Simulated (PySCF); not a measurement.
C₃H₇NOSi₃

```csv
atom,x (Å),y (Å),z (Å)
N,2.1265,2.3172,-2.0915
C,1.6760,1.5575,-1.3580
Si,0.8885,0.3341,-0.1866
C,2.3942,-0.3036,0.7987
O,2.2631,-1.1328,1.6682
Si,-0.6194,-1.2747,-1.0288
C,-1.9505,-0.4603,0.1142
Si,-1.0286,0.9670,1.0377
H,3.4047,0.0924,0.5682
H,-0.9849,-1.1975,-2.4457
H,-0.3747,-2.6817,-0.7056
H,-2.3777,-1.1806,0.8109
H,-2.7984,-0.0865,-0.4588
H,-1.6182,2.2810,0.7660
H,-1.0051,0.7764,2.4892
```

Geometry: GFN2-xTB.

Level of theory: PBE0/def2-SVPD, SCF density, gas phase (PySCF 2.14.0).

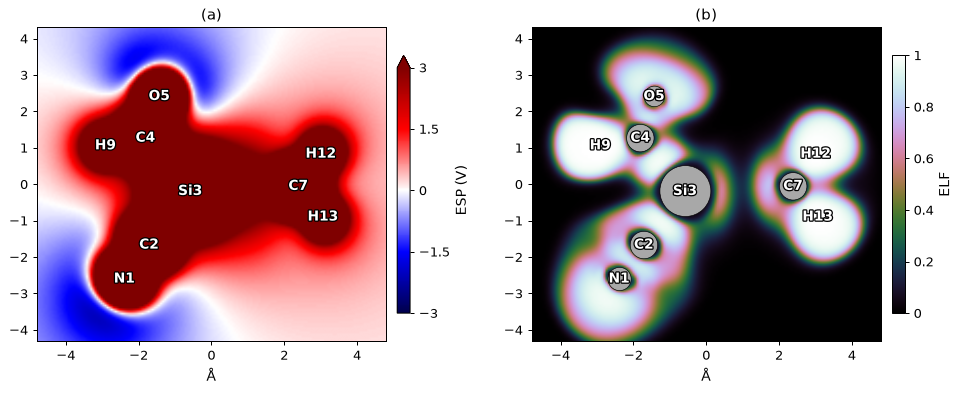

Figure 1. (a) molecular electrostatic potential; (b) ELF on the plane of atoms Si3, C4 and O5. Grey discs cover the atomic cores in the ELF map.

> What does the map show?

- The plane passes through N, C, Si, O and H nuclei.
- C–N (1.15 Å): the ELF peaks at about 0.85 between the atoms (a multiple bond).
- C–O (1.21 Å): the ELF peaks at about 0.90 between the atoms: a short, multiple covalent bond.
- C–Si (1.87 Å): the ELF peaks at about 0.95 between the atoms: a shared electron pair.
- C–H (1.09 Å): the ELF climbs to about 1 towards the hydrogen, as it does in any bond to H; an ordinary covalent bond to hydrogen.
- C–Si (1.91 Å): the ELF peaks at about 1 between the atoms; a covalent bond.
- The ELF also peaks beside N1 and O5, away from the bonds: lone-pair regions.
- In this plane, outside the dense part of the molecule, the potential is most negative (−2.0 V) near N1.

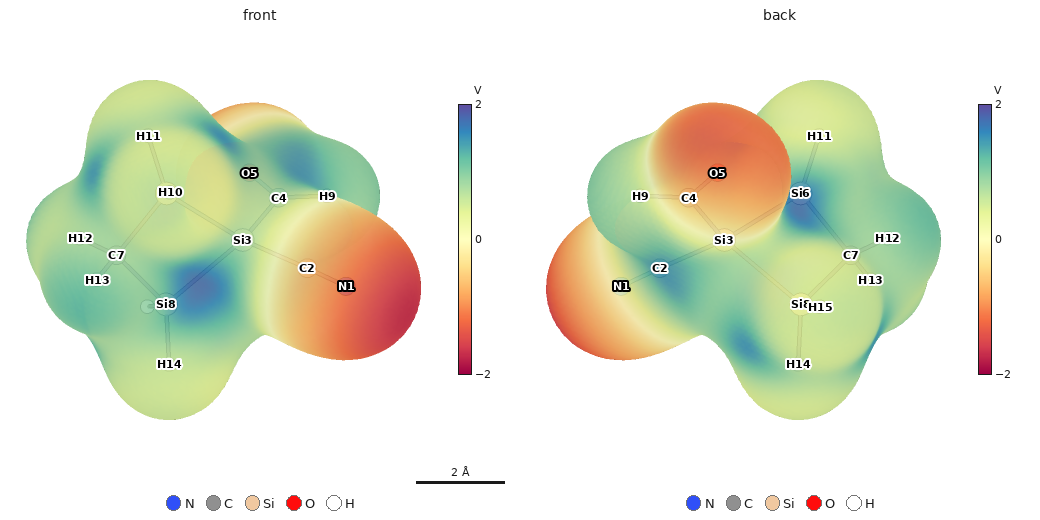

Figure 2. The molecular electrostatic potential painted on the density surface at 0.002 e/bohr³, seen from the front and from behind; red is negative and blue positive.

> Which sites attract a positive test charge, and which a negative one?

A positive charge is drawn to the negative regions and a negative charge to the positive ones. The most negative region (about −1.7 V, or −39 kcal/mol for a unit charge) lies over N1, the most positive (about +1.7 V, or +39 kcal/mol for a unit charge) over Si3, Si6 and Si8. N1 is a likely acceptor of a hydrogen bond.

The TDDFT PBE0/def2-SVPD run behind this (15 atoms in its input) took 49 s of wall time on one thread of Arm Neoverse V2, with a peak memory of 0.87 GiB. The host was shared with other jobs, which can slow a run.
